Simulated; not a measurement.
## Slab bands of 3 layers of Cu on Au(111)

Aim: the slab bands of 3 layers of Cu on Au(111), with their weight on the outer layers.

Calculated with an electronic-structure code; plane-wave DFT, PBE, built-in PAW, in the first sound run; inputs show where later runs differ.

**1. Starting point**

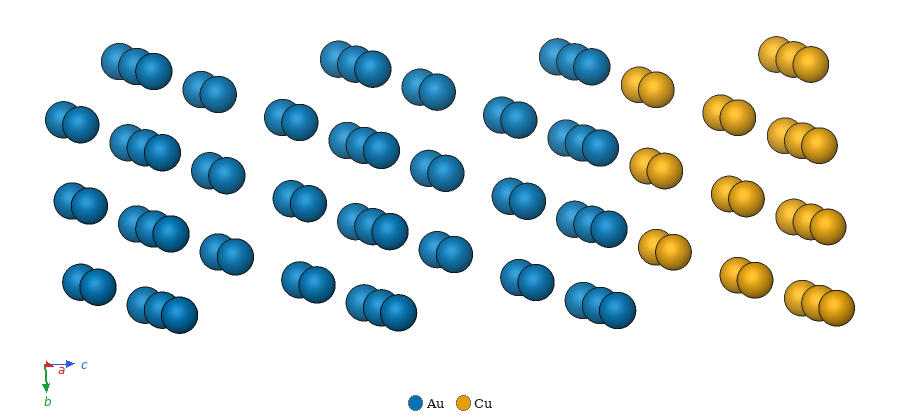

Start, viewed from the side, with the c axis across the page; gold blue, copper orange. 2×3×1 cells are drawn. Some periodic images of atoms are drawn too.

The cell holds 11 atoms: 8 Au and 3 Cu. Its edges and angles: a = 2.885 Å, b = 2.885 Å, c = 41.556 Å, α = 90.0°, β = 90.0°, γ = 60.0°. Vacuum lies along c.

**2. Relaxation**

The structure is relaxed first, because levels and dipoles at a surface follow the positions of the outer atoms.

Contents of input.yaml:

```yaml
crystal:
  lattice:
    - [2.8849956672, 0.0, 0.0]
    - [1.4424978336, 2.4984795376, 0.0]
    - [0.0, 0.0, 41.5558909829]
  atoms:
    - { symbol: Au, position: [0.6666666667, 0.6666666667, 0.216575792] }
    - { symbol: Au, position: [0.0, 0.0, 0.2732606336] }
    - { symbol: Au, position: [0.3333333333, 0.3333333333, 0.3299454752] }
    - { symbol: Au, position: [0.6666666667, 0.6666666667, 0.3866303168] }
    - { symbol: Au, position: [0.0, 0.0, 0.4433151584] }
    - { symbol: Au, position: [0.3333333333, 0.3333333333, 0.5] }
    - { symbol: Au, position: [0.6666666667, 0.6666666667, 0.5566848416] }
    - { symbol: Au, position: [0.0, 0.0, 0.6133696832] }
    - { symbol: Cu, position: [0.3333333333, 0.3333333333, 0.6700545248] }
    - { symbol: Cu, position: [0.6666666667, 0.6666666667, 0.7267393664] }
    - { symbol: Cu, position: [0.0, 0.0, 0.783424208] }
kpoints:
  mp_grid: { grid: [18, 18, 1] }
hamiltonian:
  xc: pbe
scf:
  occupations: { method: fermi_dirac, width: 0.1 }
  convergence: { dr2_threshold: 1.0e-08 }
efield:
  axis: 3
  dipole_correction: true
  ramp_position: 0.97
  ramp_width: 0.06
relax:
  f_tol: 0.01
  max_steps: 60
  constraints: [{ sites: [2, 3, 4, 5] }]
output:
  write_potential: true
  write_density: true
  volumetric_format: npy
```

The run is started by

```bash
$ dft run input.yaml --threads 4 --pin off --max-ram 12288MiB --backend cpu --events-out ev --progress --plain --runs-dir out
```

Numbers of over 12 decimals in the logs are rounded to 6 here.

The program printed:

```text
Engine: dft, aarch64-unknown-linux-gnu
Pseudopotentials: kind: paw
Pseudopotential: Au, paw, valence charge 19, recommended cutoff 420 eV (normal), Au.paw
Pseudopotential: Cu, paw, valence charge 19, recommended cutoff 420 eV (normal), Cu.paw
Functional definition: PBE
  parameter kappa = 0.804
  parameter beta = 0.066725
  exchange = pbe_x(kappa = kappa, mu = beta*pi^2/3)
  correlation = pbe_c(beta = beta)
Crystal: 11 atoms, lattice volume = 299.539 Å³
Basis set: ecut = 420 eV, 5851 PW (Γ), exchange–correlation on 40×40×576 points (8 copies of the dense FFT grid, shifted against one another)
Bands: 126, of which v1, the nominal top of the filled ones, is band 105 counted from 1 (104 counted from 0)
Symmetry: 6 space group operations
Space group: P3m1 (ITA 156), of the structure as read, at distance tolerance 6.7e-5 Å
k-points: 37 of 324 (time reversal used)
Non-local potential: Au, projectors of the file, l = 0: 3, l = 1: 2, l = 2: 2, l = 3: 1
Non-local potential: Cu, projectors of the file, l = 0: 3, l = 1: 2, l = 2: 3, l = 3: 1
PAW form: soft (Blöchl's): semilocal exchange-correlation on the pseudo side does not see the compensation charge
PAW one-centre angular grid: Au, 590 points (default); XC on 64 Gauss nodes
PAW one-centre angular grid: Cu, 590 points (default); XC on 64 Gauss nodes
Initial density: superposition of atomic densities (neutral atoms: chi_scale 0, normalization atom), corrected by the library's trained network
Initial wavefunctions: pseudopotential atomic-orbital guess
Functional: x = pbe(κ = 0.804, μ = 0.219515), c = pbe(β = 0.066725)
SCF iter   1: F=—  HF=-125068.078197 eV  |F-HF|=—  |Δ(HF+E_count)|=         —  Δρ=5.52e-3  dr2=7.83e0  ethr=1.77e-3  p=0.008 e·Å  D=4.71e-3 V/Å  ΔV_dip=-0.20 eV  dr2_dipole=2.84e0  V_vac-E_F(+/−)=4.46/4.65 eV  ⟨swp⟩=6.0  Hψ=17570  notcnv=0  defer=233
efield: sawtooth ramp at fractional position 0.9700 (set: `efield.ramp_position`, or a place that a band, a saddle search or an elastic batch's reference lends), width 0.0600; the density the first Hamiltonian is built on has a dipole p = 0.008 e·Å; the dipole correction subtracts the counter field D = 4.71e-3 V/Å, which shifts the + side's vacuum level by -0.20 eV against the − side's; the planar-averaged density in the ramp window peaks in size at 2.7e-5 e/Å³
preconditioner: auto → LDOS  [metal: Δε(μ)=0.028 eV  Ē_g=9.195 eV  σ=0.100 eV  W_gap=0.07  n_scr=74 (ndim 8)  ℏωp=23.6 eV  f_vac=0.363  D(μ)=3.77/eV (n_scr^D=18)  β→1.0]
SCF iter   2: F=—  HF=-125067.988739 eV  |F-HF|=—  |Δ(HF+E_count)|=   8.95e-2  Δρ=2.25e-3  dr2=2.14e-2  ethr=1.77e-3  p=0.025 e·Å  D=1.51e-2 V/Å  ΔV_dip=-0.63 eV  dr2_dipole=4.29e-4  V_vac-E_F(+/−)=4.57/5.19 eV  ⟨swp⟩=1.5  Hψ=5465  notcnv=0  defer=270
SCF iter   3: F=—  HF=-125067.991664 eV  |F-HF|=—  |Δ(HF+E_count)|=   2.93e-3  Δρ=3.11e-3  dr2=2.11e-2  ethr=1.03e-5  p=0.021 e·Å  D=1.25e-2 V/Å  ΔV_dip=-0.52 eV  dr2_dipole=3.97e-4  V_vac-E_F(+/−)=4.59/5.11 eV  ⟨swp⟩=2.5  Hψ=8379  notcnv=0  defer=289
SCF iter   4: F=—  HF=-125067.990472 eV  |F-HF|=—  |Δ(HF+E_count)|=   1.19e-3  Δρ=2.69e-3  dr2=1.34e-2  ethr=1.01e-5  p=0.023 e·Å  D=1.38e-2 V/Å  ΔV_dip=-0.58 eV  dr2_dipole=1.80e-4  V_vac-E_F(+/−)=4.57/5.15 eV  ⟨swp⟩=2.0  Hψ=8376  notcnv=0  defer=289
SCF iter   5: F=—  HF=-125067.988185 eV  |F-HF|=—  |Δ(HF+E_count)|=   2.29e-3  Δρ=7.60e-4  dr2=1.17e-3  ethr=6.41e-6  p=0.023 e·Å  D=1.41e-2 V/Å  ΔV_dip=-0.58 eV  dr2_dipole=2.03e-5  V_vac-E_F(+/−)=4.58/5.16 eV  ⟨swp⟩=2.0  Hψ=7476  notcnv=0  defer=281
SCF iter   6: F=—  HF=-125067.987963 eV  |F-HF|=—  |Δ(HF+E_count)|=   2.22e-4  Δρ=2.29e-4  dr2=1.05e-4  ethr=5.60e-7  p=0.023 e·Å  D=1.41e-2 V/Å  ΔV_dip=-0.59 eV  dr2_dipole=1.12e-5  V_vac-E_F(+/−)=4.57/5.16 eV  ⟨swp⟩=2.0  Hψ=7958  notcnv=0  defer=280
SCF iter   7: F=—  HF=-125067.987942 eV  |F-HF|=—  |Δ(HF+E_count)|=   2.04e-5  Δρ=5.19e-5  dr2=9.31e-6  ethr=5.01e-8  p=0.023 e·Å  D=1.40e-2 V/Å  ΔV_dip=-0.58 eV  dr2_dipole=2.10e-6  V_vac-E_F(+/−)=4.58/5.16 eV  ⟨swp⟩=2.5  Hψ=8144  notcnv=0  defer=278
SCF iter   8: F=—  HF=-125067.988358 eV  |F-HF|=—  |Δ(HF+E_count)|=   4.16e-4  Δρ=1.73e-5  dr2=1.85e-6  ethr=4.46e-9  p=0.023 e·Å  D=1.41e-2 V/Å  ΔV_dip=-0.59 eV  dr2_dipole=2.98e-7  V_vac-E_F(+/−)=4.58/5.16 eV  ⟨swp⟩=2.3  Hψ=8419  notcnv=0  defer=271
SCF iter   9: F=—  HF=-125067.988358 eV  |F-HF|=—  |Δ(HF+E_count)|=   1.64e-7  Δρ=1.32e-5  dr2=6.24e-7  ethr=8.85e-10  p=0.023 e·Å  D=1.41e-2 V/Å  ΔV_dip=-0.59 eV  dr2_dipole=1.60e-8  V_vac-E_F(+/−)=4.58/5.16 eV  ⟨swp⟩=2.0  Hψ=5452  notcnv=0  defer=270
SCF iter  10: F=—  HF=-125067.988358 eV  |F-HF|=—  |Δ(HF+E_count)|=   1.86e-8  Δρ=4.09e-6  dr2=1.03e-7  ethr=2.98e-10  p=0.023 e·Å  D=1.41e-2 V/Å  ΔV_dip=-0.59 eV  dr2_dipole=5.70e-9  V_vac-E_F(+/−)=4.58/5.16 eV  ⟨swp⟩=2.0  Hψ=5644  notcnv=0  defer=270
SCF iter  11: F=—  HF=-125067.988358 eV  |F-HF|=—  |Δ(HF+E_count)|=   3.77e-9  Δρ=1.27e-6  dr2=1.49e-8  ethr=4.95e-11  p=0.023 e·Å  D=1.41e-2 V/Å  ΔV_dip=-0.59 eV  dr2_dipole=3.27e-9  V_vac-E_F(+/−)=4.58/5.16 eV  ⟨swp⟩=2.0  Hψ=6151  notcnv=0  defer=270
SCF iter  12: F=-125067.988358 eV  HF=-125067.988358 eV  |F-HF|=2.50e-8  |Δ(HF+E_count)|=   3.29e-8  Δρ=9.62e-7  dr2=2.63e-9  ethr=4.78e-12  p=0.023 e·Å  D=1.41e-2 V/Å  ΔV_dip=-0.59 eV  dr2_dipole=6.72e-12  V_vac-E_F(+/−)=4.58/5.16 eV  ⟨swp⟩=8.7  Hψ=28273  notcnv=0
SCF 1 converged in 12 iterations: F = -125067.988358 eV  dr2 = 2.63e-9
  greatest PAW one-centre occupation: 1.000 electrons in one spin orbital (limit 2), on the Au atom at site 7 (counted from 0), in its partial waves of l = 0
relax step   1: F+E_penalty+E_count = -125067.98835797 eV  Δ(F+E_penalty+E_count) = +0.000e0 eV  max|allowed force component| = 1.098e0 eV/Å  Δτ_max = 0.0000 Å  (12 SCF iters, accepted)
Initial density: handed on by an earlier stage of this run
Initial wavefunctions: those handed on with the density
iter 1 solved again at ethr=2.72e-4 eV; its pass at ethr=3.10e-3 eV (dr2=5.69e-1 eV) is discarded
SCF iter   1: F=—  HF=-125068.428383 eV  |F-HF|=—  |Δ(HF+E_count)|=         —  Δρ=1.16e-2  dr2=5.71e-1  ethr=2.72e-4  p=0.023 e·Å  D=1.41e-2 V/Å  ΔV_dip=-0.59 eV  dr2_dipole=3.21e-1  V_vac-E_F(+/−)=4.58/5.16 eV  ⟨swp⟩=1.5  Hψ=17880  notcnv=0  defer=322
[...]
relax step   3: F+E_penalty+E_count = -125068.59466690 eV  Δ(F+E_penalty+E_count) = -2.286e-1 eV  max|allowed force component| = 5.817e-1 eV/Å  Δτ_max = 0.1950 Å  (12 SCF iters, accepted)
[...]
relax step   4: F+E_penalty+E_count = -125068.72621996 eV  Δ(F+E_penalty+E_count) = -1.316e-1 eV  max|allowed force component| = 2.094e-1 eV/Å  Δτ_max = 0.1947 Å  (12 SCF iters, accepted)
[...]
relax step   5: F+E_penalty+E_count = -125068.76924385 eV  Δ(F+E_penalty+E_count) = -4.302e-2 eV  max|allowed force component| = 5.072e-2 eV/Å  Δτ_max = 0.1944 Å  (12 SCF iters, accepted)
[...]
relax step   6: F+E_penalty+E_count = -125068.77925302 eV  Δ(F+E_penalty+E_count) = -1.001e-2 eV  max|allowed force component| = 2.358e-2 eV/Å  Δτ_max = 0.1449 Å  (13 SCF iters, accepted)
[...]
relax step   7: F+E_penalty+E_count = -125068.77950495 eV  Δ(F+E_penalty+E_count) = -2.519e-4 eV  max|allowed force component| = 1.181e-2 eV/Å  Δτ_max = 0.0244 Å  (10 SCF iters, accepted)
SCF iter   1: F=—  HF=-125068.779154 eV  |F-HF|=—  |Δ(HF+E_count)|=         —  Δρ=1.49e-4  dr2=7.39e-5  ethr=3.81e-7  p=0.034 e·Å  D=2.07e-2 V/Å  ΔV_dip=-0.86 eV  dr2_dipole=5.90e-6  V_vac-E_F(+/−)=4.41/5.27 eV  ⟨swp⟩=2.9  Hψ=8331  notcnv=0  defer=352
efield: sawtooth ramp at fractional position 0.9700 (set: `efield.ramp_position`, or a place that a band, a saddle search or an elastic batch's reference lends), width 0.0600; the density the first Hamiltonian is built on has a dipole p = 0.034 e·Å; the dipole correction subtracts the counter field D = 2.07e-2 V/Å, which shifts the + side's vacuum level by -0.86 eV against the − side's; the planar-averaged density in the ramp window peaks in size at 1.1e-5 e/Å³
preconditioner: auto → LDOS  [metal: Δε(μ)=0.010 eV  Ē_g=9.399 eV  σ=0.100 eV  W_gap=0.02  n_scr=74 (ndim 8)  ℏωp=23.6 eV  f_vac=0.380  D(μ)=3.88/eV (n_scr^D=20)  β→1.0]
SCF iter   2: F=—  HF=-125068.779149 eV  |F-HF|=—  |Δ(HF+E_count)|=   5.77e-6  Δρ=1.06e-4  dr2=5.53e-5  ethr=3.54e-8  p=0.034 e·Å  D=2.06e-2 V/Å  ΔV_dip=-0.86 eV  dr2_dipole=2.09e-6  V_vac-E_F(+/−)=4.41/5.27 eV  ⟨swp⟩=2.6  Hψ=8832  notcnv=0  defer=352
SCF iter   3: F=—  HF=-125068.779138 eV  |F-HF|=—  |Δ(HF+E_count)|=   1.05e-5  Δρ=8.78e-5  dr2=1.88e-5  ethr=2.65e-8  p=0.034 e·Å  D=2.07e-2 V/Å  ΔV_dip=-0.86 eV  dr2_dipole=3.61e-6  V_vac-E_F(+/−)=4.41/5.27 eV  ⟨swp⟩=2.0  Hψ=8151  notcnv=0  defer=352
SCF iter   4: F=—  HF=-125068.779118 eV  |F-HF|=—  |Δ(HF+E_count)|=   2.05e-5  Δρ=9.14e-6  dr2=8.02e-7  ethr=8.99e-9  p=0.034 e·Å  D=2.07e-2 V/Å  ΔV_dip=-0.86 eV  dr2_dipole=2.63e-7  V_vac-E_F(+/−)=4.41/5.27 eV  ⟨swp⟩=2.1  Hψ=7585  notcnv=0  defer=352
SCF iter   5: F=—  HF=-125068.779539 eV  |F-HF|=—  |Δ(HF+E_count)|=   4.22e-4  Δρ=7.88e-6  dr2=2.53e-7  ethr=3.84e-10  p=0.034 e·Å  D=2.07e-2 V/Å  ΔV_dip=-0.86 eV  dr2_dipole=1.32e-7  V_vac-E_F(+/−)=4.41/5.27 eV  ⟨swp⟩=2.6  Hψ=6547  notcnv=0  defer=352
SCF iter   6: F=—  HF=-125068.779539 eV  |F-HF|=—  |Δ(HF+E_count)|=   1.38e-8  Δρ=2.45e-6  dr2=2.53e-8  ethr=1.21e-10  p=0.034 e·Å  D=2.07e-2 V/Å  ΔV_dip=-0.86 eV  dr2_dipole=1.30e-8  V_vac-E_F(+/−)=4.41/5.27 eV  ⟨swp⟩=2.0  Hψ=5550  notcnv=0  defer=352
SCF iter   7: F=-125068.779539 eV  HF=-125068.779539 eV  |F-HF|=2.18e-9  |Δ(HF+E_count)|=   9.01e-9  Δρ=1.01e-6  dr2=2.34e-9  ethr=4.78e-12  p=0.034 e·Å  D=2.07e-2 V/Å  ΔV_dip=-0.86 eV  dr2_dipole=3.91e-10  V_vac-E_F(+/−)=4.41/5.27 eV  ⟨swp⟩=9.8  Hψ=30654  notcnv=0
SCF 8 converged in 7 iterations: F = -125068.779539 eV  dr2 = 2.34e-9
relax step   8: F+E_penalty+E_count = -125068.77953924 eV  Δ(F+E_penalty+E_count) = -3.429e-5 eV  max|allowed force component| = 5.990e-4 eV/Å  Δτ_max = 0.0040 Å  (7 SCF iters, accepted)
NSCF: frozen V_eff on 37 k-points
the band table was solved once a step of the walk had ended and its energy, with any forces and stress, was formed, with the checks that follow a solve (23482 applications of the Hamiltonian). They found nothing against the state; the energy, forces and stress were not computed again (output.eigenvalues in the input reference)
WARN: The output density's exchange-correlation potential varies sharply where the density is thin. Do not read a vacuum level from v_tot or v_xc, or from such a field of the output density. On a cell that repeats whose density bears no net charge and no dipole along the vacuum's axis use v_es (v_loc + v_h of the components); under efield.dipole_correction with no amplitude use v_es + v_field, which holds any externa [...]
SCF converged after 7 iterations
Free energy (F): -125068.779539 eV
Harris-Foulkes:  -125068.779539 eV  (|F-HF|=2.18e-9)
Internal energy: -125068.656371 eV  (E = F + TS)
E sigma→0 (E₀):  -125068.717955 eV
Entropy (-TS):   -0.123169 eV (-11.197 meV/atom)
Fermi energy:    9.311568 eV
Dipole field:    D = 0.020708 V/Å  (p = 0.034279 e·Å, saw-weighted, corrected)
Work function:   Φ+ = 4.4096 eV   Φ− = 5.2701 eV
Levels:          The Fermi level and band energies are counted from a zero that moves with the ramp; work functions are not
--- Per-component energies (eV) ---
  E_band       = -4829.662197
  E_kinetic    = 5732.859185
  E_local      = -601569.102191  (includes V_loc(G=0)·N_el)
  E_nonlocal   = 1775.179964
  E_hartree    = 298020.202166
  E_xc         = -2087.053849
  E_vxc        = -2540.750688  (∫ρ·V_xc dr)
  E_paw        = -82653.540618  (= ΣΔE_a)
  E_vpaw       = -4268.797643  (= ΣTr[D̂ρ^β])
  E_aug_tail   = 0.012400  (compensation charges beyond the density's cutoff)
  E_efield     = 0.000355  (sawtooth field / dipole correction)
  E_vefield    = 0.525735  (∫n·V_field dr)
  E_ewald      = 255712.786218
  E_smearing   = -0.123169  (= −TS)
  E_closure    = -0.000000  (closes the sum)
  Σ components = -125068.779539   (vs F -125068.779539, Δ=0.00e0)
--- Forces (eV/Å), atoms counted from 1 ---
  atom   1  Au     0.00000000     0.00000000     0.00002020
  atom   2  Au     0.00000000     0.00000000    -0.00059901
  atom   3  Au    -0.00000000    -0.00000000    -0.39475023
  atom   4  Au     0.00000000     0.00000000    -0.00275326
  atom   5  Au    -0.00000000     0.00000000    -0.00963644
  atom   6  Au     0.00000000    -0.00000000     0.40792384
  atom   7  Au     0.00000000    -0.00000000    -0.00027454
  atom   8  Au    -0.00000000    -0.00000000    -0.00026323
  atom   9  Cu     0.00000000    -0.00000000     0.00026749
  atom  10  Cu     0.00000000    -0.00000000     0.00015198
  atom  11  Cu     0.00000000     0.00000000    -0.00008004
  max |Σ_I F_I| component: 6.75e-6 eV/Å
--- Band table (eV; the first three rows and the last of 37) ---
  k-point 0: bands = [... 101 lower, 7.3230, 7.4471, 7.4471, 7.5569, 7.5569, 7.9222, 7.9842, 7.9842, ... 17 higher]
  k-point 1: bands = [... 101 lower, 7.3451, 7.4452, 7.5107, 7.5669, 7.6855, 7.9384, 7.9868, 8.3530, ... 17 higher]
  k-point 2: bands = [... 101 lower, 7.4451, 7.4742, 7.5913, 7.6002, 7.8233, 7.9940, 8.2553, 8.9979, ... 17 higher]
  k-point 36: bands = [... 101 lower, 11.5398, 11.9691, 11.9812, 11.9932, 12.3044, 12.3367, 12.3888, 12.5555, ... 17 higher]
--- Relaxed structure (8 steps of the walk, 8 accepted, 0 SCFs on fresh bases) ---
  F+E_penalty+E_count = -125068.77953924 eV   max|allowed force component| = 5.990e-4 eV/Å
  atoms:
    - { symbol: Au, position: [0.666667, 0.666667, 0.210483] }
    - { symbol: Au, position: [-5.162404035662374e-18, 0, 0.270840] }
    - { symbol: Au, position: [0.333333, 0.333333, 0.329945] }
    - { symbol: Au, position: [0.666667, 0.666667, 0.386630] }
    - { symbol: Au, position: [0.0, 0.0, 0.443315] }
    - { symbol: Au, position: [0.333333, 0.333333, 0.5] }
    - { symbol: Au, position: [0.666667, 0.666667, 0.559441] }
    - { symbol: Au, position: [1.274901922774599e-17, 0, 0.619349] }
    - { symbol: Cu, position: [0.333333, 0.333333, 0.670703] }
    - { symbol: Cu, position: [0.666667, 0.666667, 0.716291] }
    - { symbol: Cu, position: [-4.8047338914579716e-17, 0, 0.760890] }
```

Run time: 7.6 min. Hardware: 4 threads of Arm Neoverse V1, shared host; peak memory 1.6 GiB.

Step by step:

| step | energy less that of the first step (eV) | largest force component (eV/Å) |
| --- | --- | --- |
| 1 | 0.0000 | 1.0980 |
| 2 | -0.3777 | 0.8406 |
| 3 | -0.6063 | 0.5817 |
| 4 | -0.7379 | 0.2094 |
| 5 | -0.7809 | 0.0507 |
| 6 | -0.7909 | 0.0236 |
| 7 | -0.7911 | 0.0118 |
| 8 | -0.7912 | 0.0006 |

Forces are held to the 6 operations that the run works with; a distortion that breaks them can't arise in this run.

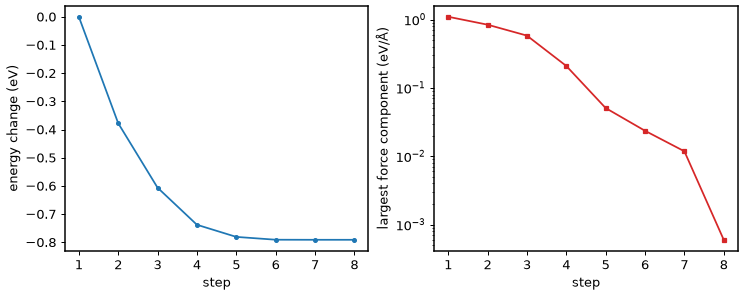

Energy and largest force along the relaxation.

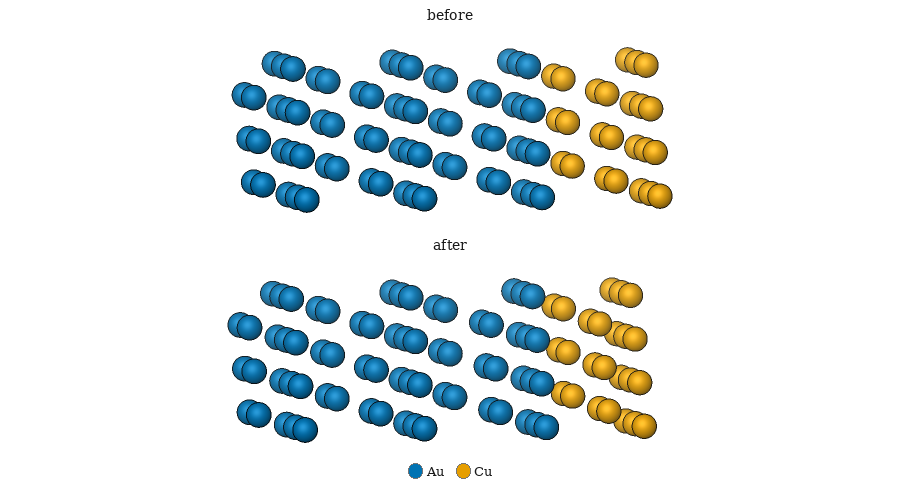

The structure before and after the relaxation, drawn at the same scale.

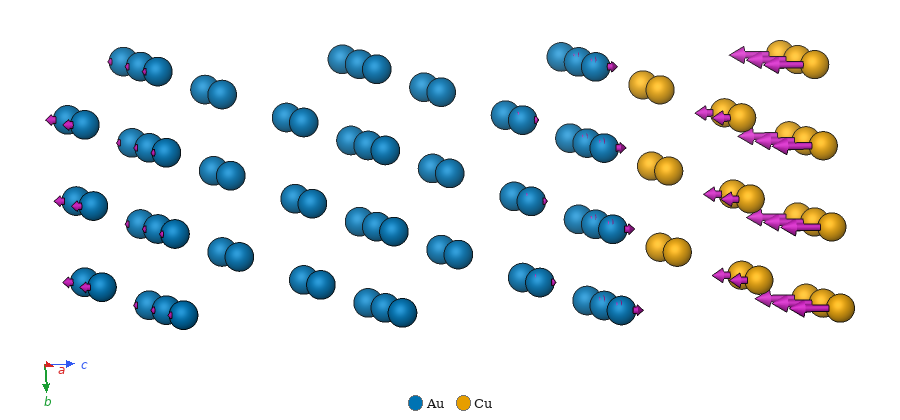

Displacements in the relaxation, exaggerated; the longest in the cell stands for 0.94 Å. 2×3×1 cells are drawn. Some periodic images of atoms are drawn too.

The atoms that moved most (Å):

| atom | dx | dy | dz | length |
| --- | --- | --- | --- | --- |
| Cu11 | 0.000 | 0.000 | -0.936 | 0.936 |
| Cu10 | 0.000 | 0.000 | -0.434 | 0.434 |
| Au1 | 0.000 | 0.000 | -0.253 | 0.253 |
| Au8 | 0.000 | 0.000 | 0.248 | 0.248 |
| Au7 | 0.000 | 0.000 | 0.115 | 0.115 |
| Au2 | 0.000 | 0.000 | -0.101 | 0.101 |
| Cu9 | 0.000 | 0.000 | 0.027 | 0.027 |

Numbers from this step:

* energy at zero smearing: -125068.7180 eV
* work function, upper face: 4.410 eV
* work function, lower face: 5.270 eV
* dipole along the normal: 0.03428 e·Å
* step between the vacuum levels: -0.8605 eV

The relaxation took 8 steps and lowered the energy by 0.79 eV; the largest force on the free atoms ends at 6.0e-4 eV/Å.

The work function of the upper face is 4.41 eV.

(Continued in part 2 of 3.)

[Logs are printed without paths, hosts, clocks, repeated set-up lines and the standing remarks that a program may print on its own settings, such as how far it seeks lower states.]

[Hosts, paths, dates, database ids (printed as entryN), source tags and the programs' standing remarks are cut or masked in the printed files.]

[Maps of the electrostatic potential energy from the program leave out the sawtooth potential of an applied field or a dipole correction, so their vacuum need not be flat; planar profiles and work functions include it.]
